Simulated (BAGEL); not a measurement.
# CH6AlNO (SMILES [CH3][Al]([NH2])[OH]): PBE0/6-31G(d) (density fitting with qzvpp-jkfit, spherical functions)

Aim: the energy change on altering one bond length of CH6AlNO at PBE0/6-31G* (density fitting with qzvpp-jkfit, spherical functions), from 2 runs. 

The results are computed with BAGEL 1.2.2.

**1. The structure to begin with**

CH6AlNO: 10 atoms, total charge 0, spin state singlet. As SMILES, `[CH3][Al]([NH2])[OH]`. The coordinates come from a PBE0-D4/def2-TZVP relaxation. This is one conformer, not always the lowest.

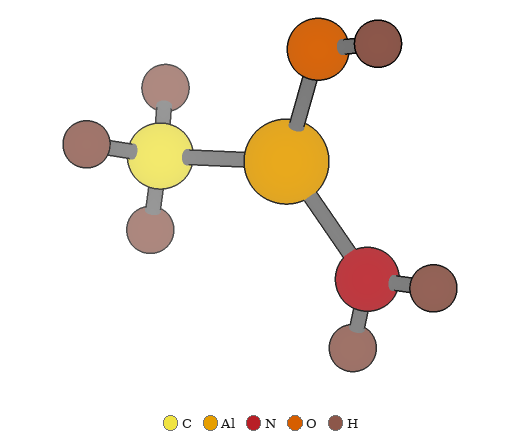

Viewed from a chosen angle; carbon yellow, aluminium amber, nitrogen red, oxygen orange, hydrogen brown.

**2. The energy at PBE0/6-31G(d) (density fitting with qzvpp-jkfit, spherical functions)**

Contents of input.json:

```json
{ "bagel" : [

{
  "title" : "molecule",
  "basis" : "6-31gs.json",
  "df_basis" : "qzvpp-jkfit",
  "angstrom" : true,
  "geometry" : [
    { "atom" : "C", "xyz" : [   -1.256300,    1.059400,   -0.079900 ] },
    { "atom" : "Al", "xyz" : [    0.360100,   -0.011800,   -0.153900 ] },
    { "atom" : "N", "xyz" : [    0.497500,   -1.553400,    0.706800 ] },
    { "atom" : "O", "xyz" : [    1.665800,    0.571500,   -1.074400 ] },
    { "atom" : "H", "xyz" : [   -1.627800,    1.276900,   -1.085300 ] },
    { "atom" : "H", "xyz" : [   -1.064700,    2.023600,    0.399900 ] },
    { "atom" : "H", "xyz" : [   -2.058000,    0.565600,    0.474700 ] },
    { "atom" : "H", "xyz" : [   -0.239800,   -1.950800,    1.265800 ] },
    { "atom" : "H", "xyz" : [    1.301300,   -2.159000,    0.719500 ] },
    { "atom" : "H", "xyz" : [    2.504900,    0.126700,   -1.170100 ] }
  ]
},
{
  "title" : "ks",
  "xc_func" : "pbe0"
},
{
  "title" : "print",
  "file" : "orbitals.molden",
  "orbitals" : true
}

]}
```

The basis set 6-31G* is read from a file made from the Basis Set Exchange's data (not shown).

Command:

```console
$ BAGEL_NUM_THREADS=1 BAGEL input.json > input.out
```

Standard output:

```text
* using 1 threads per process

  ===============================================================
  ===============================================================

  *** Geometry ***

  { "atom" : "C", "xyz" : [     -2.374063,      2.001976,     -0.150989 ] },
  { "atom" : "Al", "xyz" : [      0.680490,     -0.022299,     -0.290829 ] },
  { "atom" : "N", "xyz" : [      0.940139,     -2.935501,      1.335658 ] },
  { "atom" : "O", "xyz" : [      3.147906,      1.079978,     -2.030322 ] },
  { "atom" : "H", "xyz" : [     -3.076096,      2.412991,     -2.050920 ] },
  { "atom" : "H", "xyz" : [     -2.011991,      3.824050,      0.755701 ] },
  { "atom" : "H", "xyz" : [     -3.889056,      1.068829,      0.897053 ] },
  { "atom" : "H", "xyz" : [     -0.453156,     -3.686478,      2.392015 ] },
  { "atom" : "H", "xyz" : [      2.459101,     -4.079919,      1.359658 ] },
  { "atom" : "H", "xyz" : [      4.733575,      0.239428,     -2.211169 ] },

  Number of auxiliary basis functions:      465

  Since a DF basis is specified, we compute 2- and 3-index integrals:
    o Being stored without compression. Storage requirement is 0.019 GB

  Number of basis functions:       72
  Number of electrons      :       40

    * METHOD: MOLECULE                             0.59

  *** Kohn-Sham DFT ***

    * Removing 17950 points whose weight is below 1.00e-10
    * Grid points: 131110

  === Nuclear Repulsion ===
   157.8060788754

       - DIIS with orbital gradients will be used.

  === KS iteration (pbe0 / 6-31gs.json) ===
      0       -384.74866256          0.13867756           0.99
      1       -335.05736313          0.14091985           0.89
      2       -377.08366581          0.13426941           0.80
      3       -401.30357201          0.09422992           0.78
      4       -413.47108881          0.03225025           0.82
      5       -413.75058528          0.01760520           0.80
      6       -413.87317851          0.00291873           0.79
      7       -413.87522786          0.00170352           0.76
      8       -413.87601638          0.00090226           0.82
      9       -413.87629763          0.00015009           0.85
     10       -413.87630542          0.00001511           0.66
     11       -413.87630550          0.00000365           0.70
     12       -413.87630551          0.00000126           0.70
     13       -413.87630551          0.00000059           0.77
     14       -413.87630551          0.00000016           0.78
     15       -413.87630551          0.00000011           0.75
     16       -413.87630551          0.00000003           0.64
     17       -413.87630551          0.00000000           0.74
    * SCF iteration converged.

    * Permanent dipole moment:
           (   -0.173191,     0.708577,    -0.352911) a.u.

    * METHOD: KS                                  15.87

    * METHOD: PRINT                                0.01

  ===============================================================
```

Wall time 17 s (1 thread of Intel Xeon at 2.50GHz (Skylake/Cascade Lake), shared host); peak memory 0.45 GiB.

**3. The distorted shape**

Contents of job.json:

```json
{ "bagel" : [

{
  "title" : "molecule",
  "basis" : "6-31gs.json",
  "df_basis" : "qzvpp-jkfit",
  "angstrom" : true,
  "geometry" : [
    { "atom" : "C", "xyz" : [      -0.959111,       0.885407,       0.724389 ] },
    { "atom" : "Al", "xyz" : [       0.657289,      -0.185793,       0.650389 ] },
    { "atom" : "N", "xyz" : [       0.794689,      -1.727393,       1.511089 ] },
    { "atom" : "O", "xyz" : [       1.962989,       0.397507,      -0.270111 ] },
    { "atom" : "H", "xyz" : [      -1.627800,       1.276900,      -1.085300 ] },
    { "atom" : "H", "xyz" : [      -0.767511,       1.849607,       1.204189 ] },
    { "atom" : "H", "xyz" : [      -1.760811,       0.391607,       1.278989 ] },
    { "atom" : "H", "xyz" : [       0.057389,      -2.124793,       2.070089 ] },
    { "atom" : "H", "xyz" : [       1.598489,      -2.332993,       1.523789 ] },
    { "atom" : "H", "xyz" : [       2.802089,      -0.047293,      -0.365811 ] }
  ]
},

{ "title" : "ks", "xc_func" : "pbe0" },

{ "title" : "print", "file" : "orbitals.molden", "orbitals" : true }

]}
```

The basis set 6-31G* is read from a file made from the Basis Set Exchange's data (not shown).

Command:

```console
$ BAGEL_NUM_THREADS=1 BAGEL job.json > job.out
```

Standard output:

```text
* using 1 threads per process

  ===============================================================
  ===============================================================

  *** Geometry ***

  { "atom" : "C", "xyz" : [     -1.812457,      1.673177,      1.368897 ] },
  { "atom" : "Al", "xyz" : [      1.242096,     -0.351098,      1.229057 ] },
  { "atom" : "N", "xyz" : [      1.501745,     -3.264300,      2.855544 ] },
  { "atom" : "O", "xyz" : [      3.709512,      0.751179,     -0.510436 ] },
  { "atom" : "H", "xyz" : [     -3.076096,      2.412991,     -2.050920 ] },
  { "atom" : "H", "xyz" : [     -1.450386,      3.495251,      2.275587 ] },
  { "atom" : "H", "xyz" : [     -3.327451,      0.740030,      2.416939 ] },
  { "atom" : "H", "xyz" : [      0.108449,     -4.015277,      3.911901 ] },
  { "atom" : "H", "xyz" : [      3.020706,     -4.408718,      2.879544 ] },
  { "atom" : "H", "xyz" : [      5.295181,     -0.089371,     -0.691283 ] },

  Number of auxiliary basis functions:      465

  Since a DF basis is specified, we compute 2- and 3-index integrals:
    o Being stored without compression. Storage requirement is 0.019 GB

  Number of basis functions:       72
  Number of electrons      :       40

    * METHOD: MOLECULE                             0.54

  *** Kohn-Sham DFT ***

    * Removing 17112 points whose weight is below 1.00e-10
    * Grid points: 131948

  === Nuclear Repulsion ===
   155.4516565280

       - DIIS with orbital gradients will be used.

  === KS iteration (pbe0 / 6-31gs.json) ===
      0       -383.46401426          0.13367066           0.63
      1       -336.30833820          0.14937064           0.65
      2       -378.11823077          0.13375870           0.66
      3       -403.79876793          0.08509198           0.71
      4       -410.98657436          0.05725799           0.69
      5       -408.23336696          0.08609889           0.78
      6       -413.52601864          0.01951854           0.62
      7       -411.96944407          0.04224393           0.66
      8       -413.63377868          0.01473866           0.72
      9       -413.74117254          0.00366147           0.76
     10       -413.74779244          0.00084691           0.72
     11       -413.74806363          0.00053054           0.74
     12       -413.74815784          0.00031665           0.79
     13       -413.74820341          0.00010014           0.87
     14       -413.74820650          0.00005069           0.74
     15       -413.74820738          0.00001398           0.82
     16       -413.74820746          0.00000256           0.75
     17       -413.74820746          0.00000148           0.75
     18       -413.74820747          0.00000022           0.65
     19       -413.74820747          0.00000011           0.71
     20       -413.74820747          0.00000002           0.70
     21       -413.74820747          0.00000001           0.72
    * SCF iteration converged.

    * Permanent dipole moment:
           (   -0.302537,     0.807500,    -0.706331) a.u.

    * METHOD: KS                                  17.43

    * METHOD: PRINT                                0.01

  ===============================================================
```

Wall time 19 s (1 thread of Intel Xeon at 2.50GHz (Skylake/Cascade Lake), shared host); peak memory 0.45 GiB.

**4. Outcome**

At PBE0/6-31G* (density fitting with qzvpp-jkfit, spherical functions):

```
                                                         quantity          value
                                        first shape: total energy  -413.87631 Eh
                                       first shape: dipole moment         2.06 D
                                         first shape: HOMO energy       -6.92 eV
                                         first shape: LUMO energy        0.61 eV
                                       first shape: HOMO–LUMO gap        7.53 eV
                                    distorted shape: total energy  -413.74821 Eh
                                   distorted shape: dipole moment         2.83 D
                                     distorted shape: HOMO energy       -7.05 eV
                                     distorted shape: LUMO energy       -1.51 eV
                                   distorted shape: HOMO–LUMO gap        5.54 eV
energy change with the C1–H5 bond stretched from 1.094 to 1.969 Å       3.486 eV
```

**Reading.** With the C1–H5 bond stretched from 1.094 to 1.969 Å the energy rises by 3.49 eV (336 kJ/mol). The first shape isn't relaxed at this level, so the change isn't measured from a minimum.
